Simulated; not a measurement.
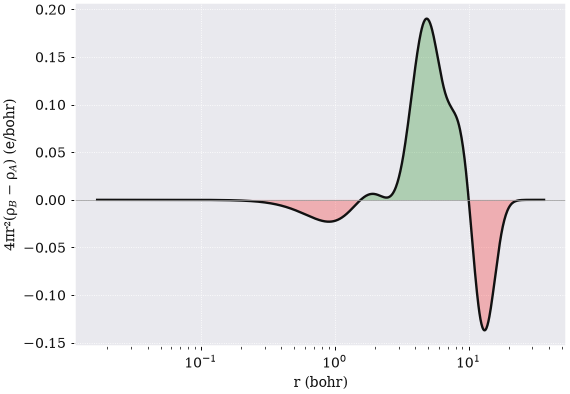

The lithium ion Li²⁺ was computed in two configurations: 4f1 (high spin); 5p1 (high spin). Level of theory: non-relativistic Kohn-Sham, SCAN, spin-polarised, spherical densities, point nucleus. Computed with the in-house radial solver.

The plot shows the radial density of run B less that of run A; on the logarithmic r axis, areas aren't charges.

Which run is A and which is B? Where does the charge move?

Answer. A is 5p1 (high spin); B is 4f1 (high spin). B holds 0.76 electrons more than A where the difference is positive (most at r = 4.9 bohr) and 0.76 electrons fewer where it is negative (most at r = 13 bohr), with no net change. The energy of B less that of A is −2.54 eV.

Cost: of two timed runs behind this, the shorter needed 0.04 s of wall time and the longer 0.07 s, on one thread (processor not recorded).
